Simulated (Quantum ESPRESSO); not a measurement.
# How the smearing moves the magnetism of AlFe

Two starts of AlFe are run at each rung of the smearing.

Program: Quantum ESPRESSO 7.5. Level of theory: PBEsol; plane waves with GBRV 1.5 PBEsol potentials, no spin-orbit coupling (settings of the first rung). Results are calculated unless marked as measured.

## 1. The structure

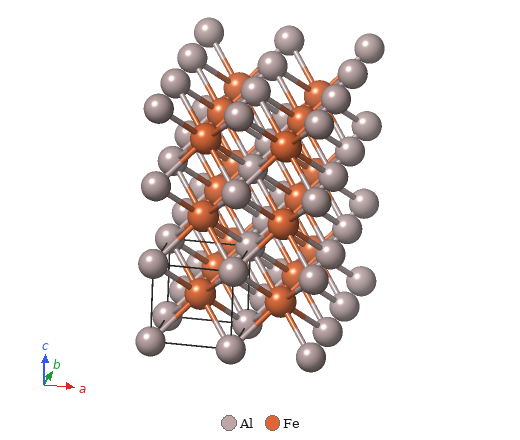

Start, viewed slightly off an axis; aluminium light grey, iron orange. 2×3×3 cells are drawn. Some periodic images of atoms are drawn too.

Structure file:

```cif
data_structure
_symmetry_space_group_name_H-M 'P 1'
_symmetry_Int_Tables_number 1
_cell_length_a 2.9100
_cell_length_b 2.9100
_cell_length_c 2.9100
_cell_angle_alpha 90.000
_cell_angle_beta 90.000
_cell_angle_gamma 90.000
_cell_volume 24.64
loop_
_atom_site_label
_atom_site_type_symbol
_atom_site_fract_x
_atom_site_fract_y
_atom_site_fract_z
_atom_site_occupancy
Al1 Al 0.00000 0.00000 0.00000 1
Fe2 Fe 0.50000 0.50000 0.50000 1
```

The cell comes from the Crystallography Open Database.

## 2. Rung 1, start ferro +

Contents of pw.in:

```
&CONTROL
  calculation = 'scf'
  prefix = 'pwscf'
  outdir = './tmp'
  pseudo_dir = './pseudo'
  disk_io = 'nowf'
  tprnfor = .true.
  tstress = .true.
/
&SYSTEM
  ibrav = 0
  celldm(1) = 8
  nat = 2
  ntyp = 2
  ecutwfc = 40
  ecutrho = 280
  nbnd = 17
  occupations = 'smearing'
  smearing = 'fd'
  degauss = 0.02204959
  nspin = 2
  starting_magnetization(1) = 0
  starting_magnetization(2) = 0.175
/
&ELECTRONS
  conv_thr = 4d-09
  electron_maxstep = 150
  mixing_beta = 0.3
/
ATOMIC_SPECIES
Al     26.9815 al_pbesol_v1.uspp.F.UPF
Fe     55.8450 fe_pbesol_v1.5.uspp.F.UPF
CELL_PARAMETERS alat
   0.6873878778326    0.0000000000000    0.0000000000000
   0.0000000000000    0.6873878778326    0.0000000000000
   0.0000000000000    0.0000000000000    0.6873878778326
ATOMIC_POSITIONS crystal
Al      0.0000000000    0.0000000000    0.0000000000
Fe      0.5000000000    0.5000000000    0.5000000000
K_POINTS automatic
10 10 10 0 0 0
```

Command:

```console
$ OMP_NUM_THREADS=1 mpirun -n 2 pw.x -nk 2 -in pw.in > pw.out
```

What it wrote:

```text
Program PWSCF v.7.5 starts

     Message from routine setup:
     using ibrav=0 with symmetry is DISCOURAGED, use correct ibrav instead

     K-points division:     npool     =       2
     Subspace diagonalization in iterative solution of the eigenvalue problem:

     bravais-lattice index     =            0
     lattice parameter (alat)  =       8.0000  a.u.
     unit-cell volume          =     166.2936 (a.u.)^3
     number of atoms/cell      =            2
     number of atomic types    =            2
     number of electrons       =        19.00
     number of Kohn-Sham states=           17
     kinetic-energy cutoff     =      40.0000  Ry
     charge density cutoff     =     280.0000  Ry
     scf convergence threshold =      4.0E-09
     mixing beta               =       0.3000
     number of iterations used =            8  plain     mixing
     Exchange-correlation= SLA  PW   PSX  PSC
                           (   1   4  10   8   0   0   0)

     celldm(1)=   8.000000  celldm(2)=   0.000000  celldm(3)=   0.000000
     celldm(4)=   0.000000  celldm(5)=   0.000000  celldm(6)=   0.000000

     crystal axes: (cart. coord. in units of alat)
               a(1) = (   0.687388   0.000000   0.000000 )
               a(2) = (   0.000000   0.687388   0.000000 )
               a(3) = (   0.000000   0.000000   0.687388 )

     reciprocal axes: (cart. coord. in units 2 pi/alat)
               b(1) = (  1.454783  0.000000  0.000000 )
               b(2) = (  0.000000  1.454783  0.000000 )
               b(3) = (  0.000000  0.000000  1.454783 )

     PseudoPot. # 1 for Al read from file:
     al_pbesol_v1.uspp.F.UPF
     Pseudo is Ultrasoft + core correction, Zval =  3.0

     PseudoPot. # 2 for Fe read from file:
     fe_pbesol_v1.5.uspp.F.UPF
     Pseudo is Ultrasoft + core correction, Zval = 16.0

     atomic species   valence    mass     pseudopotential
     Al                3.00    26.98150     Al( 1.00)
     Fe               16.00    55.84500     Fe( 1.00)

     Starting magnetic structure
     atomic species   magnetization
     Al              0.000
     Fe              0.175

     48 Sym. Ops., with inversion, found

   Cartesian axes

     site n.     atom                  positions (alat units)
         1        Al     tau(   1) = (   0.0000000   0.0000000   0.0000000  )
         2        Fe     tau(   2) = (   0.3436939   0.3436939   0.3436939  )

     number of k points=    56  Fermi-Dirac smearing, width (Ry)=  0.0220
                       cart. coord. in units 2pi/alat
        k(    1) = (   0.0000000   0.0000000   0.0000000), wk =   0.0010000
        k(    2) = (   0.0000000   0.0000000   0.1454783), wk =   0.0060000
        k(    3) = (   0.0000000   0.0000000   0.2909565), wk =   0.0060000
        k(    4) = (   0.0000000   0.0000000   0.4364348), wk =   0.0060000
        k(    5) = (   0.0000000   0.0000000   0.5819131), wk =   0.0060000
        [... 51 further k-points ...]

     Dense  grid:    13205 G-vectors     FFT dimensions: (  30,  30,  30)

     Smooth grid:     5695 G-vectors     FFT dimensions: (  24,  24,  24)

     Check: negative core charge=   -0.000029
     Generating pointlists ...
     new r_m :   0.2456 (alat units)  1.9645 (a.u.) for type    1
     new r_m :   0.2456 (alat units)  1.9645 (a.u.) for type    2

     Initial potential from superposition of free atoms

     starting charge      17.9976, renormalised to      19.0000
     Starting wfcs are   17 randomized atomic wfcs

     Self-consistent Calculation

     iteration #  1     ecut=    40.00 Ry     beta= 0.30
     Davidson diagonalization with overlap
     ethr =  1.00E-02,  avg # of iterations =  4.4

     total energy              =    -255.79157301 Ry
     estimated scf accuracy    <       3.55058576 Ry

     total magnetization       =     1.24 Bohr mag/cell
     absolute magnetization    =     1.50 Bohr mag/cell

     iteration #  2     ecut=    40.00 Ry     beta= 0.30
     Davidson diagonalization with overlap
     ethr =  1.00E-02,  avg # of iterations =  2.2

     total energy              =    -256.45632793 Ry
     estimated scf accuracy    <       3.99435126 Ry

     total magnetization       =     0.76 Bohr mag/cell
     absolute magnetization    =     1.01 Bohr mag/cell

     [... further iterations left out ...]

     iteration # 22     ecut=    40.00 Ry     beta= 0.30
     Davidson diagonalization with overlap
     ethr =  7.14E-11,  avg # of iterations =  4.4

     total energy              =    -256.92973741 Ry
     estimated scf accuracy    <       0.00000001 Ry

     total magnetization       =     0.32 Bohr mag/cell
     absolute magnetization    =     0.37 Bohr mag/cell

     iteration # 23     ecut=    40.00 Ry     beta= 0.30
     Davidson diagonalization with overlap
     ethr =  6.65E-11,  avg # of iterations =  4.5

     Magnetic moment per site  (integrated on atomic sphere of radius R)
     atom   1 (R=0.246)  charge=  1.3135  magn= -0.0134
     atom   2 (R=0.246)  charge= 14.6157  magn=  0.3590

     End of self-consistent calculation

     Number of k-points >= 100: set verbosity='high' to print the bands.

     the Fermi energy is    13.2975 ev

!    total energy              =    -256.92974669 Ry
     estimated scf accuracy    <          2.3E-09 Ry
     smearing contrib. (-TS)   =      -0.04758903 Ry
     internal energy E=F+TS    =    -256.88215766 Ry

     The total energy is F=E-TS. E is the sum of the following terms:
     one-electron contribution =    -163.87789000 Ry
     hartree contribution      =      90.95680171 Ry
     xc contribution           =     -33.23290847 Ry
     ewald contribution        =    -150.72816090 Ry

     total magnetization       =     0.34 Bohr mag/cell
     absolute magnetization    =     0.39 Bohr mag/cell

     convergence has been achieved in  23 iterations

     Forces acting on atoms (cartesian axes, Ry/au):

     atom    1 type  1   force =     0.00000000    0.00000000    0.00000000
     atom    2 type  2   force =     0.00000000    0.00000000    0.00000000

     Total force =     0.000000     Total SCF correction =     0.000000

     Computing stress (Cartesian axis) and pressure

          total   stress  (Ry/bohr**3)                   (kbar)     P=      -94.69
  -0.00064371   0.00000000   0.00000000          -94.69        0.00        0.00
   0.00000000  -0.00064371   0.00000000            0.00      -94.69        0.00
   0.00000000   0.00000000  -0.00064371            0.00        0.00      -94.69

=------------------------------------------------------------------------------=
   JOB DONE.
=------------------------------------------------------------------------------=
```

Elapsed: 24 s, on 2 MPI ranks of Arm Neoverse V1, shared host; peak memory 0.17 GiB; 49 s of CPU time.

Spin moment in the atom's sphere by atom:

```tsv
atom	spin moment in the atom's sphere (μB)
Al1	-0.013
Fe2	0.359
```

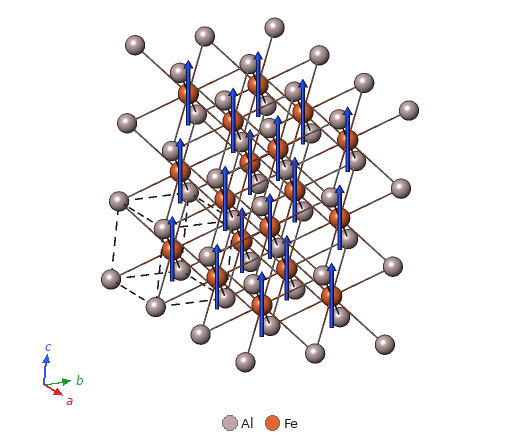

Spin moment in the atom's sphere as arrows, the longest 0.359 μB. Up and down stand for the sign. Arrows give size and sign along the axis of quantisation, drawn up and down the page. 3×2×3 cells are drawn. Some periodic images of atoms are drawn too.

This step gave:

```yaml
magnetization: 0.342 μB
final_state: ferromagnetic
```

## 3. Rung 1, start antiferro q=(1/2,1/2,1/2) +-

The wavevector q is in fractions of the reciprocal vectors of the crystal's primitive cell, as the cells of these inputs are built from it; moments change sign between cells as cos(2π q·R).

Contents of pw.in:

```
&CONTROL
  calculation = 'scf'
  prefix = 'pwscf'
  outdir = './tmp'
  pseudo_dir = './pseudo'
  disk_io = 'nowf'
  tprnfor = .true.
  tstress = .true.
/
&SYSTEM
  ibrav = 0
  celldm(1) = 8
  nat = 4
  ntyp = 3
  ecutwfc = 40
  ecutrho = 280
  nbnd = 27
  occupations = 'smearing'
  smearing = 'fd'
  degauss = 0.02204959
  nspin = 2
  starting_magnetization(1) = 0
  starting_magnetization(2) = 0.175
  starting_magnetization(3) = -0.175
/
&ELECTRONS
  conv_thr = 8d-09
  electron_maxstep = 150
  mixing_beta = 0.3
/
ATOMIC_SPECIES
Al     26.9815 al_pbesol_v1.uspp.F.UPF
Fe1    55.8450 fe_pbesol_v1.5.uspp.F.UPF
Fe2    55.8450 fe_pbesol_v1.5.uspp.F.UPF
CELL_PARAMETERS alat
   1.3747757556652    0.0000000000000    0.0000000000000
   0.6873878778326    0.6873878778326    0.0000000000000
   0.6873878778326    0.0000000000000    0.6873878778326
ATOMIC_POSITIONS crystal
Al      0.0000000000    0.0000000000    0.0000000000
Al      0.5000000000    0.0000000000    0.0000000000
Fe1     0.7500000000    0.5000000000    0.5000000000
Fe2     0.2500000000    0.5000000000    0.5000000000
K_POINTS automatic
5 10 10 0 0 0
```

What it wrote:

```text
     [... lines left out ...]
Program PWSCF v.7.5 starts
     [... lines left out ...]
     number of atoms/cell      =            4
     [... lines left out ...]
     number of electrons       =        38.00
     number of Kohn-Sham states=           27
     kinetic-energy cutoff     =      40.0000  Ry
     charge density cutoff     =     280.0000  Ry
     scf convergence threshold =      8.0E-09
     [... lines left out ...]
     48 Sym. Ops., with inversion, found (24 have fractional translation)
     [... lines left out ...]
     number of k points=    28  Fermi-Dirac smearing, width (Ry)=  0.0220
     [... lines left out ...]
     iteration # 17     ecut=    40.00 Ry     beta= 0.30
     [... lines left out ...]
     Magnetic moment per site  (integrated on atomic sphere of radius R)
     atom   1 (R=0.246)  charge=  1.3132  magn= -0.0001
     atom   2 (R=0.246)  charge=  1.3132  magn= -0.0001
     atom   3 (R=0.246)  charge= 14.6165  magn=  0.0012
     atom   4 (R=0.246)  charge= 14.6165  magn=  0.0020
     [... lines left out ...]
     the Fermi energy is    13.2789 ev
!    total energy              =    -513.85944772 Ry
     estimated scf accuracy    <          4.8E-09 Ry
     smearing contrib. (-TS)   =      -0.09663992 Ry
     [... lines left out ...]
     total magnetization       =     0.00 Bohr mag/cell
     absolute magnetization    =     0.00 Bohr mag/cell
     convergence has been achieved in  17 iterations
     [... lines left out ...]
     Total force =     0.000000     Total SCF correction =     0.000000
     [... lines left out ...]
          total   stress  (Ry/bohr**3)                   (kbar)     P=      -97.34
     [... lines left out ...]
```

Run time: 49 s. Hardware: 2 MPI ranks; peak memory 0.27 GiB; 97 s of CPU time.

Spin moment in the atom's sphere by atom:

```tsv
atom	spin moment in the atom's sphere (μB)
Al1	-0.0001
Al2	-0.0001
Fe3	0.0012
Fe4	0.0020
```

Numbers from this step:

```
magnetization : 0 μB
final state   : non-magnetic
```

## 4. Rung 2, start ferro +

Contents of pw.in:

```
&CONTROL
  calculation = 'scf'
  prefix = 'pwscf'
  outdir = './tmp'
  pseudo_dir = './pseudo'
  disk_io = 'nowf'
  tprnfor = .true.
  tstress = .true.
/
&SYSTEM
  ibrav = 0
  celldm(1) = 8
  nat = 2
  ntyp = 2
  ecutwfc = 40
  ecutrho = 280
  nbnd = 17
  occupations = 'smearing'
  smearing = 'fd'
  degauss = 0.00734986
  nspin = 2
  starting_magnetization(1) = 0
  starting_magnetization(2) = 0.175
/
&ELECTRONS
  conv_thr = 4d-09
  electron_maxstep = 150
  mixing_beta = 0.3
/
ATOMIC_SPECIES
Al     26.9815 al_pbesol_v1.uspp.F.UPF
Fe     55.8450 fe_pbesol_v1.5.uspp.F.UPF
CELL_PARAMETERS alat
   0.6873878778326    0.0000000000000    0.0000000000000
   0.0000000000000    0.6873878778326    0.0000000000000
   0.0000000000000    0.0000000000000    0.6873878778326
ATOMIC_POSITIONS crystal
Al      0.0000000000    0.0000000000    0.0000000000
Fe      0.5000000000    0.5000000000    0.5000000000
K_POINTS automatic
10 10 10 0 0 0
```

What it wrote:

```text
     [... lines left out ...]
Program PWSCF v.7.5 starts
     [... lines left out ...]
     number of atoms/cell      =            2
     [... lines left out ...]
     number of electrons       =        19.00
     number of Kohn-Sham states=           17
     kinetic-energy cutoff     =      40.0000  Ry
     charge density cutoff     =     280.0000  Ry
     scf convergence threshold =      4.0E-09
     [... lines left out ...]
     48 Sym. Ops., with inversion, found
     [... lines left out ...]
     number of k points=    56  Fermi-Dirac smearing, width (Ry)=  0.0073
     [... lines left out ...]
     iteration # 18     ecut=    40.00 Ry     beta= 0.30
     [... lines left out ...]
     Magnetic moment per site  (integrated on atomic sphere of radius R)
     atom   1 (R=0.246)  charge=  1.3133  magn= -0.0342
     atom   2 (R=0.246)  charge= 14.6148  magn=  0.8133
     [... lines left out ...]
     the Fermi energy is    13.2452 ev
!    total energy              =    -256.90834514 Ry
     estimated scf accuracy    <          5.2E-10 Ry
     smearing contrib. (-TS)   =      -0.00541886 Ry
     [... lines left out ...]
     total magnetization       =     0.77 Bohr mag/cell
     absolute magnetization    =     0.89 Bohr mag/cell
     convergence has been achieved in  18 iterations
     [... lines left out ...]
     Total force =     0.000000     Total SCF correction =     0.000000
     [... lines left out ...]
          total   stress  (Ry/bohr**3)                   (kbar)     P=     -107.63
     [... lines left out ...]
```

It took 19 s on 2 MPI ranks; peak memory 0.17 GiB; 37 s of CPU time.

Numbers from this step:

```
magnetization  : 0.766 μB
final state    : ferromagnetic
largest moment : 0.8133 μB
```

## 5. Rung 2, start antiferro q=(1/2,1/2,1/2) +-

Contents of pw.in:

```
&CONTROL
  calculation = 'scf'
  prefix = 'pwscf'
  outdir = './tmp'
  pseudo_dir = './pseudo'
  disk_io = 'nowf'
  tprnfor = .true.
  tstress = .true.
/
&SYSTEM
  ibrav = 0
  celldm(1) = 8
  nat = 4
  ntyp = 3
  ecutwfc = 40
  ecutrho = 280
  nbnd = 27
  occupations = 'smearing'
  smearing = 'fd'
  degauss = 0.00734986
  nspin = 2
  starting_magnetization(1) = 0
  starting_magnetization(2) = 0.175
  starting_magnetization(3) = -0.175
/
&ELECTRONS
  conv_thr = 8d-09
  electron_maxstep = 150
  mixing_beta = 0.3
/
ATOMIC_SPECIES
Al     26.9815 al_pbesol_v1.uspp.F.UPF
Fe1    55.8450 fe_pbesol_v1.5.uspp.F.UPF
Fe2    55.8450 fe_pbesol_v1.5.uspp.F.UPF
CELL_PARAMETERS alat
   1.3747757556652    0.0000000000000    0.0000000000000
   0.6873878778326    0.6873878778326    0.0000000000000
   0.6873878778326    0.0000000000000    0.6873878778326
ATOMIC_POSITIONS crystal
Al      0.0000000000    0.0000000000    0.0000000000
Al      0.5000000000    0.0000000000    0.0000000000
Fe1     0.7500000000    0.5000000000    0.5000000000
Fe2     0.2500000000    0.5000000000    0.5000000000
K_POINTS automatic
5 10 10 0 0 0
```

What it wrote:

```text
     [... lines left out ...]
Program PWSCF v.7.5 starts
     [... lines left out ...]
     number of atoms/cell      =            4
     [... lines left out ...]
     number of electrons       =        38.00
     number of Kohn-Sham states=           27
     kinetic-energy cutoff     =      40.0000  Ry
     charge density cutoff     =     280.0000  Ry
     scf convergence threshold =      8.0E-09
     [... lines left out ...]
     48 Sym. Ops., with inversion, found (24 have fractional translation)
     [... lines left out ...]
     number of k points=    28  Fermi-Dirac smearing, width (Ry)=  0.0073
     [... lines left out ...]
     iteration # 24     ecut=    40.00 Ry     beta= 0.30
     [... lines left out ...]
     Magnetic moment per site  (integrated on atomic sphere of radius R)
     atom   1 (R=0.246)  charge=  1.3127  magn=  0.0000
     atom   2 (R=0.246)  charge=  1.3127  magn=  0.0000
     atom   3 (R=0.246)  charge= 14.6192  magn= -0.0002
     atom   4 (R=0.246)  charge= 14.6192  magn=  0.0001
     [... lines left out ...]
     the Fermi energy is    13.0948 ev
!    total energy              =    -513.81202595 Ry
     estimated scf accuracy    <          1.1E-10 Ry
     smearing contrib. (-TS)   =      -0.01385596 Ry
     [... lines left out ...]
     total magnetization       =    -0.00 Bohr mag/cell
     absolute magnetization    =     0.00 Bohr mag/cell
     convergence has been achieved in  24 iterations
     [... lines left out ...]
     Total force =     0.000000     Total SCF correction =     0.000000
     [... lines left out ...]
          total   stress  (Ry/bohr**3)                   (kbar)     P=     -118.41
     [... lines left out ...]
```

Wall time 62 s (2 MPI ranks); peak memory 0.21 GiB; 2.1 min of CPU time.

Read from the output:

| Quantity | Value |
| --- | --- |
| magnetization | 0 μB |
| final state | non-magnetic |
| largest moment | 0 μB |

## 6. Rung 3, start ferro +

Contents of pw.in:

```
&CONTROL
  calculation = 'scf'
  prefix = 'pwscf'
  outdir = './tmp'
  pseudo_dir = './pseudo'
  disk_io = 'nowf'
  tprnfor = .true.
  tstress = .true.
/
&SYSTEM
  ibrav = 0
  celldm(1) = 8
  nat = 2
  ntyp = 2
  ecutwfc = 40
  ecutrho = 280
  nbnd = 17
  occupations = 'smearing'
  smearing = 'fd'
  degauss = 0.00183747
  nspin = 2
  starting_magnetization(1) = 0
  starting_magnetization(2) = 0.175
/
&ELECTRONS
  conv_thr = 4d-09
  electron_maxstep = 150
  mixing_beta = 0.3
/
ATOMIC_SPECIES
Al     26.9815 al_pbesol_v1.uspp.F.UPF
Fe     55.8450 fe_pbesol_v1.5.uspp.F.UPF
CELL_PARAMETERS alat
   0.6873878778326    0.0000000000000    0.0000000000000
   0.0000000000000    0.6873878778326    0.0000000000000
   0.0000000000000    0.0000000000000    0.6873878778326
ATOMIC_POSITIONS crystal
Al      0.0000000000    0.0000000000    0.0000000000
Fe      0.5000000000    0.5000000000    0.5000000000
K_POINTS automatic
10 10 10 0 0 0
```

What it wrote:

```text
     [... lines left out ...]
Program PWSCF v.7.5 starts
     [... lines left out ...]
     number of atoms/cell      =            2
     [... lines left out ...]
     number of electrons       =        19.00
     number of Kohn-Sham states=           17
     kinetic-energy cutoff     =      40.0000  Ry
     charge density cutoff     =     280.0000  Ry
     scf convergence threshold =      4.0E-09
     [... lines left out ...]
     48 Sym. Ops., with inversion, found
     [... lines left out ...]
     number of k points=    56  Fermi-Dirac smearing, width (Ry)=  0.0018
     [... lines left out ...]
     iteration # 16     ecut=    40.00 Ry     beta= 0.30
     [... lines left out ...]
     Magnetic moment per site  (integrated on atomic sphere of radius R)
     atom   1 (R=0.246)  charge=  1.3133  magn= -0.0362
     atom   2 (R=0.246)  charge= 14.6147  magn=  0.8347
     [... lines left out ...]
     the Fermi energy is    13.2297 ev
!    total energy              =    -256.90583807 Ry
     estimated scf accuracy    <          5.3E-10 Ry
     smearing contrib. (-TS)   =      -0.00033186 Ry
     [... lines left out ...]
     total magnetization       =     0.78 Bohr mag/cell
     absolute magnetization    =     0.92 Bohr mag/cell
     convergence has been achieved in  16 iterations
     [... lines left out ...]
     Total force =     0.000000     Total SCF correction =     0.000000
     [... lines left out ...]
          total   stress  (Ry/bohr**3)                   (kbar)     P=     -110.19
     [... lines left out ...]
```

Elapsed: 17 s, on 2 MPI ranks; peak memory 0.16 GiB; 34 s of CPU time.

This step gave:

```yaml
magnetization: 0.783 μB
final_state: ferromagnetic
largest_moment: 0.8347 μB
```

(Continued in part 2 of 3.)

[Logs and program files are shortened in this print: banners, set-up blocks, solver, clock and traceback lines can be left out without a mark of their own.]

[Logs are printed without paths, hosts, clocks, repeated set-up lines and the standing remarks that a program may print on its own settings, such as how far it seeks lower states.]

[Hosts, paths, dates, database ids (printed as entryN), source tags and the programs' standing remarks are cut or masked in the printed files.]

[Where a cell is said to come from a database of computed structures, the database is the Materials Project.]
